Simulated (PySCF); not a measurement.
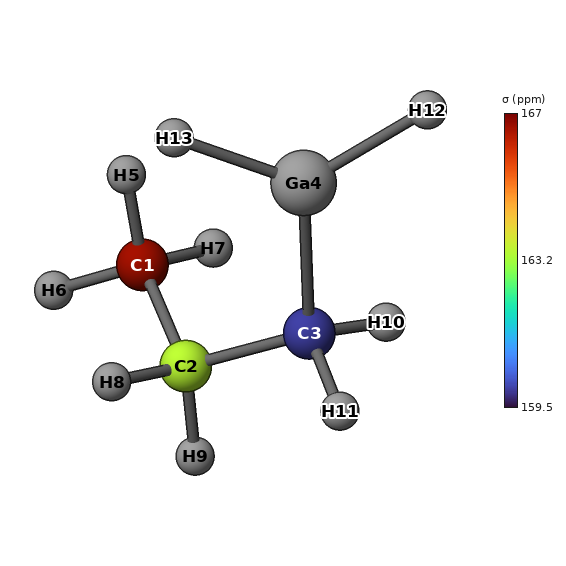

Atoms are coloured by their isotropic NMR shieldings (C only, the others grey). The geometry was computed by an optimisation with PBE0-D3(BJ)/def2-SVP. No frequency run is at hand to confirm it as a minimum. Method: GIAO PBE0/cc-pVTZ NMR shielding, non-relativistic, gas phase (PySCF 2.14.0).

List the isotropic NMR shieldings of the C atoms.

```csv
atom,σ (ppm)
C1,166.6
C2,163.5
C3,160.0
```

Time and hardware: the PBE0/cc-pVTZ NMR shielding run behind this (13 atoms in its input) needed 37 s (wall time) on one thread of Arm Neoverse V1, with a peak memory of 1 GiB. The host was shared, so the time is rough.
